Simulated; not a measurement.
# Cr2CO2 MXene monolayer in a perpendicular field, part 2 of 2

What dipole does a perpendicular field induce in the Cr2CO2 MXene monolayer? A positive field points along +c.

Plane-wave DFT, PBE-D3(BJ), built-in PAW.

So far. Step 2 (Relaxation): The lattice constant a goes from 2.836 to 2.877 Å.

### Step 3. Single point, field 0

A sawtooth potential applies the field, turning back in the middle of the vacuum. With the dipole correction the typed value is the field outside the slab. The induced dipole is small, so the SCF threshold is tight.

The cell differs from the one that the last finished run ended in (c 39.409 → 22.415 Å).

File input.yaml:

```yaml
crystal:
  lattice:
    - [2.8770013634, 0.0, 0.0]
    - [-1.4385006817, 2.4915562674, 0.0]
    - [0.0, 0.0, 22.4151339854]
  atoms:
    - { symbol: O, position: [0.3333333333, 0.6666666667, 0.4015144414] }
    - { symbol: Cr, position: [0.6666666667, 0.3333333333, 0.4429866788], spin: 1.72 }
    - { symbol: C, position: [0.0, 0.0, 0.5], spin: -0.21 }
    - { symbol: Cr, position: [0.3333333333, 0.6666666667, 0.5570133212], spin: 1.72 }
    - { symbol: O, position: [0.6666666667, 0.3333333333, 0.5984855586] }
magnetization:
  spin_polarized: true
kpoints:
  mp_grid: { grid: [18, 18, 1] }
  band_path:
    path: [[0, 0, 0], [0.5, 0, 0], [0.33333333, 0.33333333, 0], [0, 0, 0]]
    npoints: 16
hamiltonian:
  xc: pbe
  dispersion: d3bj
scf:
  occupations: { method: fermi_dirac, width: 0.02585 }
  convergence: { dr2_threshold: 1.0e-10 }
efield:
  axis: 3
  dipole_correction: true
  ramp_position: 0.97
  ramp_width: 0.06
  amplitude: 0
output:
  dos: { projected: true, e_range: [-6, 5] }
  write_potential: true
  write_density: true
  volumetric_format: npy
  elf: true
```

Run with:

```sh
$ dft run input.yaml --threads 2 --pin off --max-ram 3072MiB --backend cpu --events-out ev --progress --plain --runs-dir out
```

Numbers of over 12 decimals in the logs are rounded to 6 here.

The program printed:

```text
[...]
Crystal: 5 atoms, lattice volume = 160.676 Å³
Basis set: ecut = 420 eV, 3123 PW (Γ)
Bands: 29, of which v1, the nominal top of the filled ones, is band 22 counted from 1 (21 counted from 0)
Symmetry: 6 space group operations
k-points: 37 of 324 (time reversal used)
[...]
Starting moments: Σ|m| = 3.65 μB on 3 of 5 sites
[...]
SCF iter   1: F=—  HF=-8144.475155 eV  |F-HF|=—  |Δ(HF+E_count)|=         —  Δρ=9.03e-2 (↑9.03e-2 ↓6.09e-2)  dr2=3.74e1  dr2_m=6.75e-1  M=1.786 μB ∫|m|=1.960 μB  β_m=0.67  ethr=3.10e-3  p=0.000 e·Å  D=1.37e-13 V/Å  ΔV_dip=-0.00 eV  dr2_dipole=2.35e-9  V_vac-E_F(+/−)=5.95/5.95 eV  ⟨swp⟩=9.5  Hψ=11415  notcnv=0
[...]
efield: sawtooth ramp at fractional position 0.9700 (set: `efield.ramp_position`, or a place that a band, a saddle search or an elastic batch's reference lends), width 0.0600; the density the first Hamiltonian is built on has a dipole p = 0.000 e·Å; the dipole correction subtracts the counter field D = 1.37e-13 V/Å, which shifts the + side's vacuum level by -0.00 eV against the − side's; the planar-averaged density in the ramp window peaks in size at 1.6e-6 e/Å³
[...]
SCF iter   2: F=—  HF=-8140.226171 eV  |F-HF|=—  |Δ(HF+E_count)|=    4.25e0  Δρ=2.74e-2 (↑2.30e-2 ↓2.74e-2)  dr2=4.67e0  dr2_m=2.65e-2  M=2.053 μB ∫|m|=2.374 μB  β_m=0.37  ethr=3.10e-3  p=-0.000 e·Å  D=-3.24e-5 V/Å  ΔV_dip=0.00 eV  dr2_dipole=1.55e-10  V_vac-E_F(+/−)=6.76/6.76 eV  ⟨swp⟩=4.0  Hψ=6302  notcnv=0  defer=78
density mixer auto → msr1: a metal under ldos (density of states about μ 2.22 of a free-electron gas's, 14 screened modes)
SCF iter   3: F=—  HF=-8141.336379 eV  |F-HF|=—  |Δ(HF+E_count)|=    1.11e0  Δρ=3.62e-2 (↑3.62e-2 ↓3.03e-2)  dr2=2.26e-1  dr2_m=1.53e0  M=3.444 μB ∫|m|=3.844 μB  β_m=0.69  ethr=3.10e-3  p=-0.000 e·Å  D=-1.89e-5 V/Å  ΔV_dip=0.00 eV  dr2_dipole=2.80e-10  V_vac-E_F(+/−)=6.69/6.69 eV  ⟨swp⟩=4.2  Hψ=5961  notcnv=0  defer=68
[...]
SCF iter  16: F=-8141.770794 eV  HF=-8141.770794 eV  |F-HF|=1.55e-11  |Δ(HF+E_count)|=  1.82e-11  Δρ=2.60e-8 (↑2.60e-8 ↓2.06e-8)  dr2=3.73e-12  dr2_m=2.40e-13  M=3.992 μB ∫|m|=4.557 μB  ethr=1.00e-12  p=0.000 e·Å  D=8.08e-9 V/Å  ΔV_dip=-0.00 eV  dr2_dipole=2.41e-13  V_vac-E_F(+/−)=6.22/6.22 eV  ⟨swp⟩=6.0  Hψ=7309  notcnv=0
SCF 1 converged in 16 iterations: F = -8141.770794 eV  dr2 = 3.73e-12
[...]
NSCF: frozen V_eff on 49 k-points
efield: sawtooth ramp at fractional position 0.9700 (kept from the solve that this one continues, or follows in the run), width 0.0600; the density the first Hamiltonian is built on has a dipole p = 0.000 e·Å; the dipole correction subtracts the counter field D = 8.08e-9 V/Å, which shifts the + side's vacuum level by -0.00 eV against the − side's; the planar-averaged density in the ramp window peaks in size at 1.8e-6 e/Å³
SCF converged after 16 iterations
Magnetization: 3.9920 μB (23.9960 up, 20.0040 down)
Absolute magnetization: 4.5584 μB (∫|ρ↑−ρ↓|, with the PAW one-centre terms)
[...]
Per-site moments (μB) at R_I (Å): [(-0.00082705, 0.785183), (1.722803, 0.785183), (-0.210262, 0.864503), (1.722804, 0.785183), (-0.000827061, 0.785183)]
Free energy (F): -8141.770794 eV
[...]
Internal energy: -8141.764628 eV  (E = F + TS)
E sigma→0 (E₀):  -8141.767711 eV
Entropy (-TS):   -0.006166 eV (-1.233 meV/atom)
Fermi energy:    -0.526928 eV
Dipole field:    D = -0.000001 V/Å  (p = -0.000001 e·Å, saw-weighted, corrected)
Work function:   Φ+ = 6.2196 eV   Φ− = 6.2196 eV
Levels:          The Fermi level and band energies are counted from a zero that moves with the ramp; work functions are not
[...]
--- Band table (eV; the first three rows and the last of 74) ---
  k-point 0 ↑: bands = [... 18 lower, -2.3413, -2.0313, -1.8048, -1.8048, -0.8940, -0.8940, -0.8357, -0.1981, ... 3 higher]
  k-point 1 ↑: bands = [... 18 lower, -2.4647, -1.9749, -1.8231, -1.8076, -1.1300, -0.7828, -0.5492, -0.2151, ... 3 higher]
  k-point 2 ↑: bands = [... 18 lower, -2.7283, -2.1124, -1.8201, -1.6911, -1.2206, -0.5470, -0.3516, -0.1738, ... 3 higher]
  k-point 36 ↓: bands = [... 18 lower, -3.9066, -3.9066, 0.3363, 0.7921, 0.7921, 1.4941, 1.7412, 1.7412, ... 3 higher]
```

Elapsed: 38 s, on 2 threads of Intel Xeon Platinum 8488C (Sapphire Rapids), shared host; peak memory 0.67 GiB.

The column dr2 measures how far the density is from self-consistency, as an energy; F and HF (Harris–Foulkes) agree once it is small.

Numbers from this step:

```
energy at zero smearing   : -8141.7677 eV
total moment              : 3.992 μB
site moments              : -8.27e-4, 1.723, -0.2103, 1.723, -8.27e-4 μB
work function, upper face : 6.220 eV
dipole along the normal   : -6.47e-7 e·Å
```

Running mean over a fixed 2.5 Å (it still follows the layers) of the planar mean; the ramp of the sawtooth is left out. Table of electron's electrostatic potential energy less the Fermi level by z:

| z (Å) | electron's electrostatic potential energy less the Fermi level (eV) |
| --- | --- |
| 4 | 6.22 |
| 6 | 6.21 |
| 8 | 1.83 |
| 10 | -10.7 |
| 12 | -10.9 |
| 14 | -1.36 |
| 16 | 6.20 |
| 18 | 6.22 |

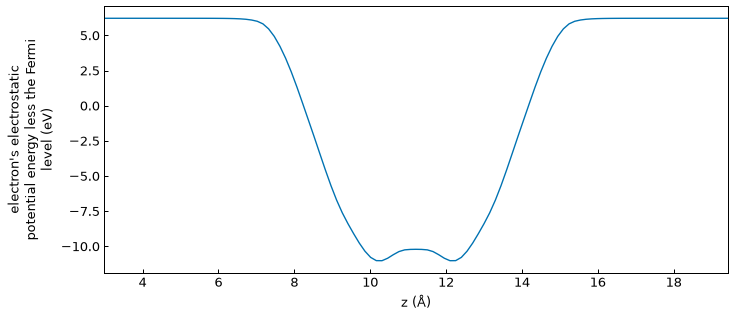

Electron's electrostatic potential energy less the Fermi level against z.

The density of states has structure finer than the step of the table below, so its rows give means over 0.5 eV, whole bins alone (the curve runs from -6 to 1.99 eV). Peaks (eV: height): total -5.67: 8.14, -4.70: 13.0, -4.48: 9.15, -0.68: 8.72, 0.31: 8.13, 1.36: 11.6, 1.50: 12.0; up -5.75: 6.46, -5.20: 7.63, -5.09: 5.49, -0.87: 5.45, -0.68: 8.63, 0.31: 7.19, 1.50: 10.2; down -5.67: 6.60, -4.70: 8.88, -4.48: 7.72, -4.43: 6.58, 1.20: 5.56, 1.36: 9.85, 1.91: 7.04.

Table of density of states by energy, zero at the Fermi level; means over each step; values in states/eV a cell:

| energy (eV) | total | up | down |
| --- | --- | --- | --- |
| -5.5 | 4.86 | 1.97 | 2.90 |
| -5.0 | 5.53 | 3.34 | 2.19 |
| -4.5 | 5.45 | 1.93 | 3.51 |
| -4.0 | 2.04 | 0.989 | 1.05 |
| -3.5 | 2.44 | 1.07 | 1.37 |
| -3.0 | 2.58 | 1.55 | 1.03 |
| -2.5 | 2.61 | 1.11 | 1.49 |
| -2.0 | 1.25 | 0.390 | 0.862 |
| -1.5 | 2.53 | 1.94 | 0.582 |
| -1.0 | 3.06 | 2.92 | 0.148 |
| -0.5 | 2.76 | 2.71 | 0.0464 |
| 0.0 | 2.55 | 2.27 | 0.272 |
| 0.5 | 4.28 | 2.67 | 1.60 |
| 1.0 | 2.12 | 0 | 2.12 |
| 1.5 | 5.01 | 2.36 | 2.65 |

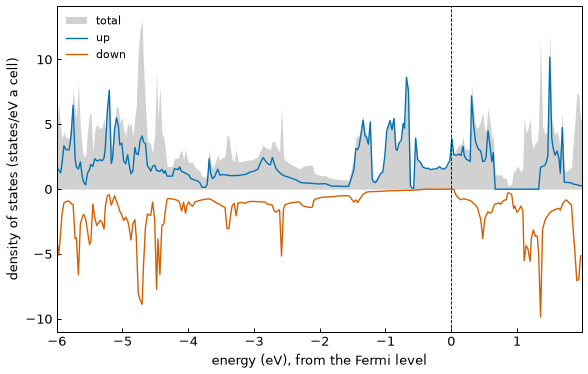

Density of states against energy. Down spins are drawn negative.

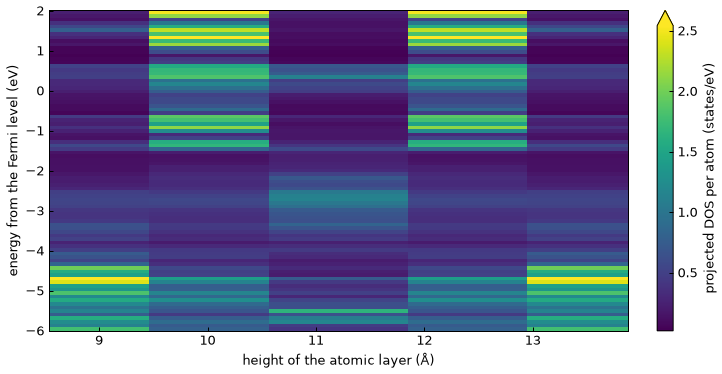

Projected DOS per atom over height of the atomic layer and energy from the Fermi level. Layers: O Cr C Cr O from below.

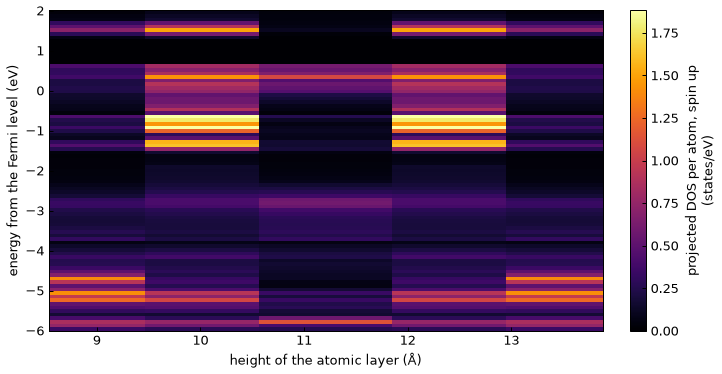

Projected DOS per atom, spin up over height of the atomic layer and energy from the Fermi level. Layers: O Cr C Cr O from below.

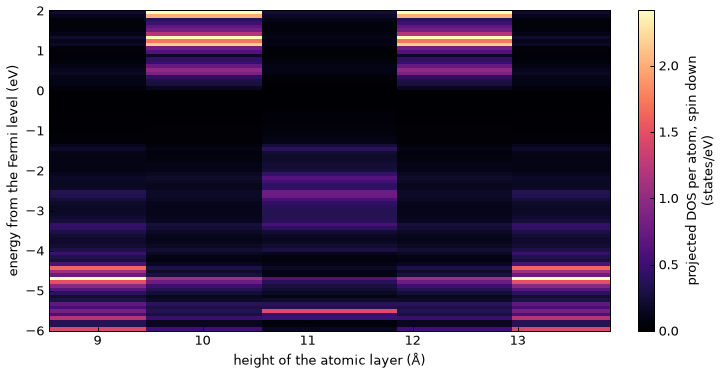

Projected DOS per atom, spin down over height of the atomic layer and energy from the Fermi level. Layers: O Cr C Cr O from below.

Deep bands are left out, so band numbers here count from the lowest band kept and differ from the log's. The electronic bands at the labelled points (eV, zero at the Fermi level; # counts the bands kept):

| point | up #12 | up #13 | up #14 | up #15 | down #8 | down #9 | down #10 | down #11 |
| --- | --- | --- | --- | --- | --- | --- | --- | --- |
| Γ | -0.37 | -0.37 | -0.31 | 0.33 | -0.39 | -0.39 | 0.40 | 0.40 |
| M | -0.65 | -0.56 | -0.44 | 0.30 | -2.57 | -2.10 | 0.04 | 1.12 |
| K | -1.03 | -0.12 | 0.32 | 0.32 | -3.38 | -3.38 | 0.86 | 1.32 |
| Γ | -0.37 | -0.37 | -0.31 | 0.33 | -0.39 | -0.39 | 0.40 | 0.40 |

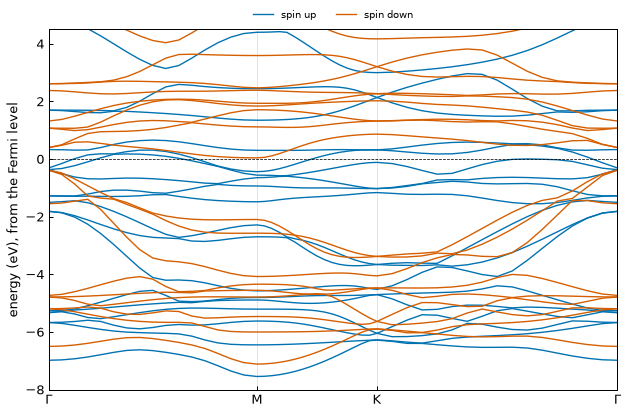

Electronic bands along the path; the two colours are the two spins.

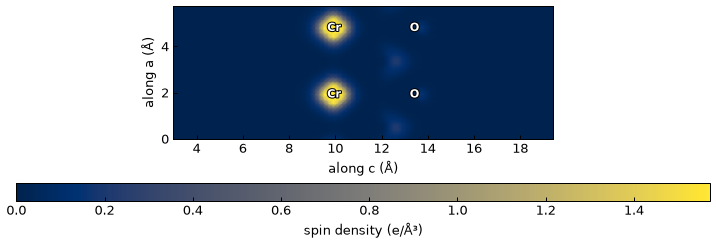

Spin density in the ca plane at fractional y = 0.333, with atoms of Cr and O within 0.2 Å of it. The far vacuum is left out of the map.

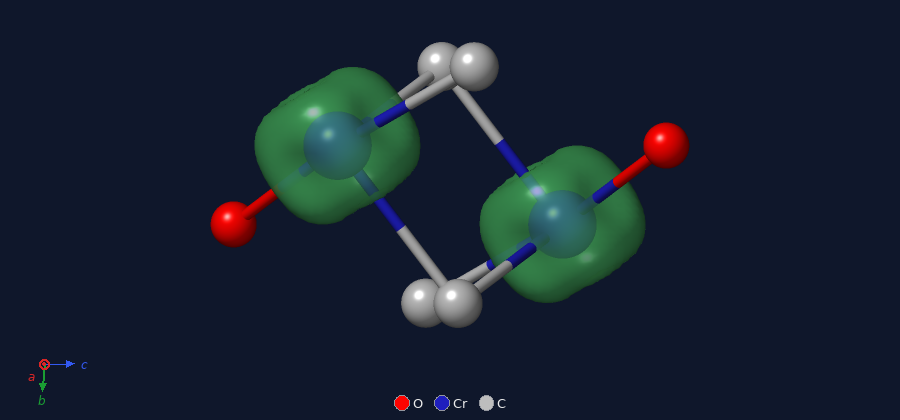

Surface of spin density = 0.24 e/Å³, which holds about 70 % of the integral of its size.

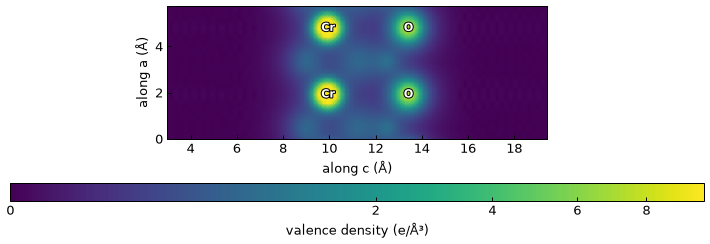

Valence density in the ca plane at fractional y = 0.333, with atoms of Cr and O within 0.2 Å of it. It is the smooth field of the valence electrons, not physical close to the nuclei. The colour scale is stretched toward low values. The far vacuum is left out of the map.

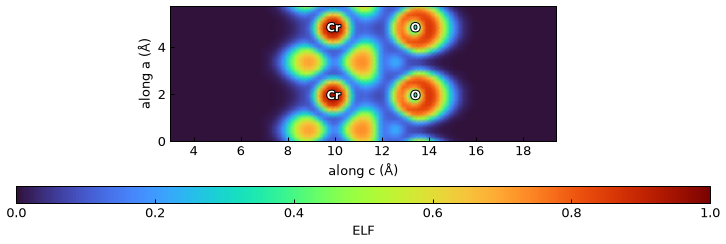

ELF in the ca plane at fractional y = 0.333, with atoms of Cr and O within 0.2 Å of it. It is the smooth field of the valence electrons, not physical close to the nuclei. The far vacuum is left out of the map.

The work function of the upper face is 6.22 eV.

### Step 4. Atoms held, field 0.1 V/Å

Changes to input.yaml since step 3:

```diff
@@ -29,5 +29,4 @@
   ramp_width: 0.06
-  amplitude: 0
+  amplitude: 0.1
 output:
-  dos: { projected: true, e_range: [-6, 5] }
   write_potential: true
@@ -35,2 +34 @@
   volumetric_format: npy
-  elf: true
```

The program printed:

```text
[...]
Crystal: 5 atoms, lattice volume = 160.676 Å³
Basis set: ecut = 420 eV, 3123 PW (Γ)
Bands: 29, of which v1, the nominal top of the filled ones, is band 22 counted from 1 (21 counted from 0)
Symmetry: 6 space group operations
k-points: 37 of 324 (time reversal used)
[...]
Starting moments: Σ|m| = 3.65 μB on 3 of 5 sites
[...]
k-point 1 ↑: bands = [... 18 lower, -2.4649, -1.9752, -1.8233, -1.8078, -1.1302, -0.7830, -0.5495, -0.2153, ... 3 higher]
  k-point 2 ↑: bands = [... 18 lower, -2.7285, -2.1126, -1.8203, -1.6914, -1.2208, -0.5472, -0.3518, -0.1740, ... 3 higher]
  k-point 36 ↓: bands = [... 18 lower, -3.9146, -3.8990, 0.3361, 0.7918, 0.7921, 1.4939, 1.7404, 1.7415, ... 3 higher]
[key lines of the parts left out:]
SCF converged after 16 iterations
Magnetization: 3.9920 μB (23.9960 up, 20.0040 down)
Free energy (F): -8141.771883 eV
Fermi energy:    -0.527135 eV
Dipole field:    D = 0.024537 V/Å  (p = 0.021788 e·Å, saw-weighted, corrected)
```

The job ended after 36 s (2 threads; peak memory 0.67 GiB; 68 s of CPU time).

The dipole is 0.0218 e·Å.

### Step 5. Single point, field -0.1 V/Å

Changes to input.yaml since step 4:

```diff
@@ -29,3 +29,3 @@
   ramp_width: 0.06
-  amplitude: 0.1
+  amplitude: -0.1
 output:
```

The program printed:

```text
[...]
Crystal: 5 atoms, lattice volume = 160.676 Å³
Basis set: ecut = 420 eV, 3123 PW (Γ)
Bands: 29, of which v1, the nominal top of the filled ones, is band 22 counted from 1 (21 counted from 0)
Symmetry: 6 space group operations
k-points: 37 of 324 (time reversal used)
[...]
Starting moments: Σ|m| = 3.65 μB on 3 of 5 sites
[...]
k-point 1 ↑: bands = [... 18 lower, -2.4649, -1.9752, -1.8233, -1.8078, -1.1302, -0.7830, -0.5495, -0.2153, ... 3 higher]
  k-point 2 ↑: bands = [... 18 lower, -2.7285, -2.1126, -1.8203, -1.6914, -1.2208, -0.5472, -0.3518, -0.1740, ... 3 higher]
  k-point 36 ↓: bands = [... 18 lower, -3.9146, -3.8990, 0.3361, 0.7918, 0.7921, 1.4939, 1.7404, 1.7415, ... 3 higher]
[key lines of the parts left out:]
SCF converged after 16 iterations
Magnetization: 3.9920 μB (23.9960 up, 20.0040 down)
Free energy (F): -8141.771883 eV
Fermi energy:    -0.527135 eV
Dipole field:    D = -0.024537 V/Å  (p = -0.021788 e·Å, saw-weighted, corrected)
```

It took 34 s on 2 threads; peak memory 0.67 GiB; 65 s of CPU time.

The dipole is -0.0218 e·Å.

### Step 6. Response, atoms held

This step: plane-wave DFT, PBE-D3(BJ), built-in PAW; response to a field along the normal, atoms held.

The dipoles give the slope, and the difference of two potentials shows where the field is screened.

Numbers from this step:

| Quantity | Value |
| --- | --- |
| equivalent conductor thickness p/(ε₀AE) | 5.500 Å |
| distance between the outer atoms | 4.415 Å |

The dipole of the cell by applied field:

| applied field (V/Å) | dipole of the cell (e·Å) |
| --- | --- |
| -0.1000 | -0.0218 |
| 0.0000 | -6.5e-7 |
| 0.1000 | 0.0218 |

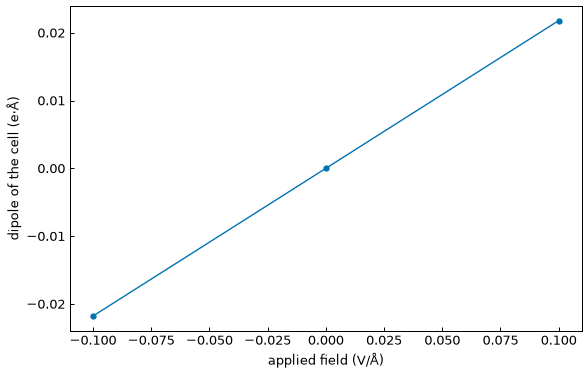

Dipole of the cell, plotted against applied field.

The total moment stays at 3.99 μB for applied field from -0.1 to 0.1 V/Å.

Local field over the applied field, running mean. From the potentials at -0.1 and 0.1 V/Å; running mean over 2.5 Å. Local field over applied field against z:

| z (Å) | local field over applied field |
| --- | --- |
| 5 | 1.000 |
| 6 | 0.993 |
| 7 | 0.927 |
| 8 | 0.659 |
| 9 | 0.302 |
| 10 | 0.0673 |
| 11 | 0.0157 |
| 12 | 0.0327 |
| 13 | 0.174 |
| 14 | 0.510 |
| 15 | 0.839 |
| 16 | 0.981 |
| 17 | 0.999 |
| 18 | 1.000 |

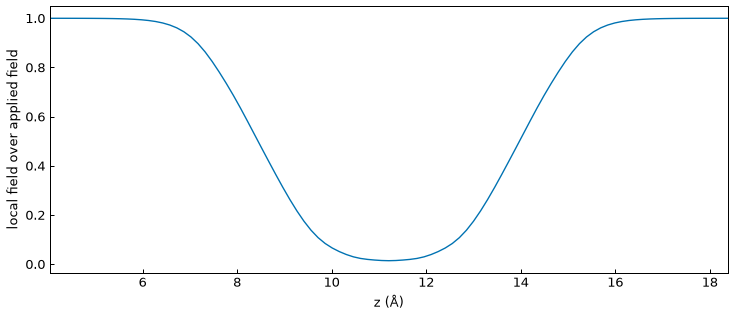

Local field over applied field against z.

The induced electron density oscillates, so the rows of the table below give means over windows of 2 Å about each position, cut where the curve ends. Its maxima inside the range that stand out by 2 % of the span (Å: e/Å³ per V/Å): 8.4: 0.00402, 9.3: 0.00202, 9.9: 5.3e-4, 11.5: 1.8e-4, 12.7: -2.1e-4, 13.4: -0.00143. Its minima: 9.0: 0.00143, 9.7: 2.1e-4, 10.9: -1.8e-4, 12.6: -5.3e-4, 13.2: -0.00202, 14.0: -0.00402.

Electrons, planar mean, per unit field. Table of induced electron density by z; means over each step:

| z (Å) | induced electron density (e/Å³ per V/Å) |
| --- | --- |
| 6 | 6.2e-5 |
| 8 | 0.00213 |
| 10 | 5.4e-4 |
| 12 | -1.8e-4 |
| 14 | -0.00237 |
| 16 | -1.7e-4 |
| 18 | -1.3e-6 |

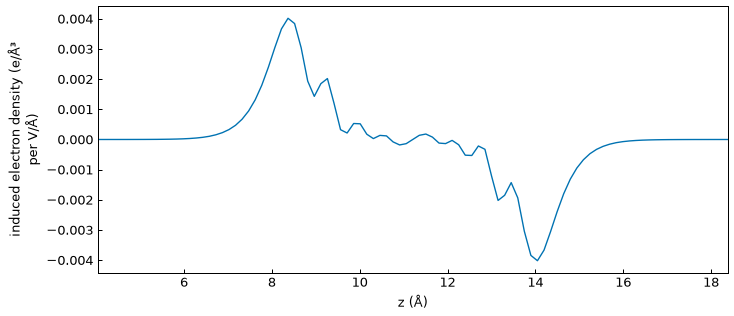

Induced electron density against z.

By hand: between -0.1 and 0.1 V/Å the dipole changes by 0.04358 e·Å, a slope of 0.2179 e·Å²/V. A perfect conductor of thickness t has p = ε₀AEt, so t = 180.95 × 0.2179 / 7.168 = 5.50 Å (e/ε₀ = 180.95 V·Å, A in Å²).

The induced dipole is that of a conductor 5.50 Å thick.

### Step 7. Outcome

* gap without field: none
* work function, upper face: 6.22 eV
* equivalent conductor thickness, atoms held: 5.50 Å

What this shows: The induced dipole equals that of a perfect conductor 5.50 Å thick, while the outer atoms lie 4.42 Å apart. There is no gap over 0.03 eV, with or without the field. For an open d or f shell that can be the fault of a semilocal functional without a Hubbard term. The magnetic order is the one reached from the typed start; other orders were not compared. The MXene's terminations sit over the metal atoms of its far layer; the site over carbon or nitrogen, which some compounds prefer, was not run.

[Logs are printed without paths, hosts, clocks, repeated set-up lines and the standing remarks that a program may print on its own settings, such as how far it seeks lower states.]

[Hosts, paths, dates, database ids (printed as entryN), source tags and the programs' standing remarks are cut or masked in the printed files.]

[Maps of the electrostatic potential energy from the program leave out the sawtooth potential of an applied field or a dipole correction, so their vacuum need not be flat; planar profiles and work functions include it.]
